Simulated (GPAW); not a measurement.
# TiPd₃: crystal density minus free atoms

TiPd₃ (space group Pm3̄m, No. 221); a = 3.925 Å. The map shows the electron density less that of free, spherical, neutral atoms set at the same places, in a plane through a Pd atom and its nearest neighbour. It comes from a PBE density from GPAW (a 450 eV cutoff and 6 × 6 × 6 k-points). The cell and the atoms were relaxed with PBE first. Green marks more electrons than in the free atoms, pink fewer; grey discs hide the 0.65 Å about each nucleus in or near the plane. Values under −0.12 e/Å³, found near nuclei, share the last colour.

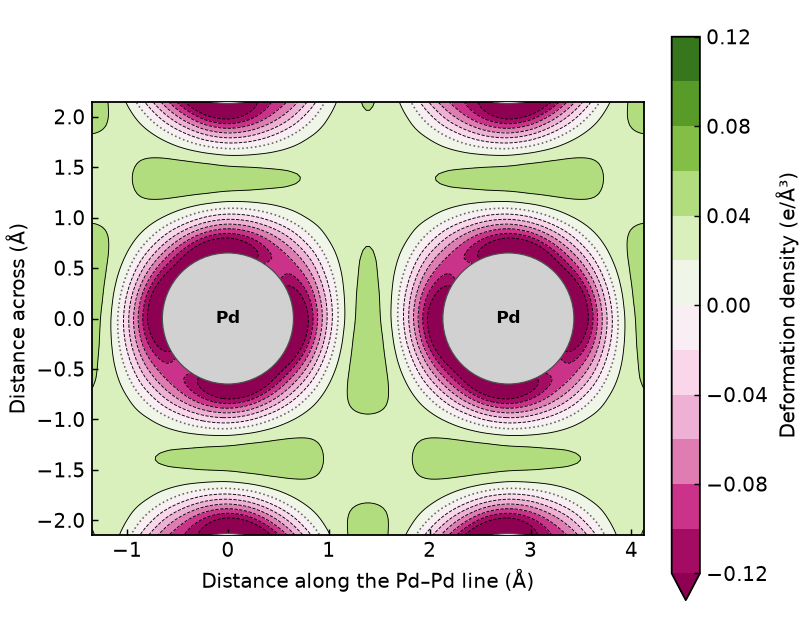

The two atoms are 2.77 Å apart, and the deformation density between them is highest about halfway, at 0.054 e/Å³. There is no strong ridge between the nuclei, as is usual for metals, whose bonding electrons are spread over the whole crystal. In the whole cell, more than half an ångström from the nuclei, the deformation density runs from −0.243 to 0.063 e/Å³. Whether TiPd₃ takes this structure at room conditions isn't tested here.

Unless a measurement is named, the values are calculated.

Cost of the run (GPAW, SCF and density, PBE, TiPd3, 4 atoms, k-mesh 6×6×6, cutoff 450 eV): 19 s of wall time on 4 MPI ranks of Arm Neoverse N1, shared host.
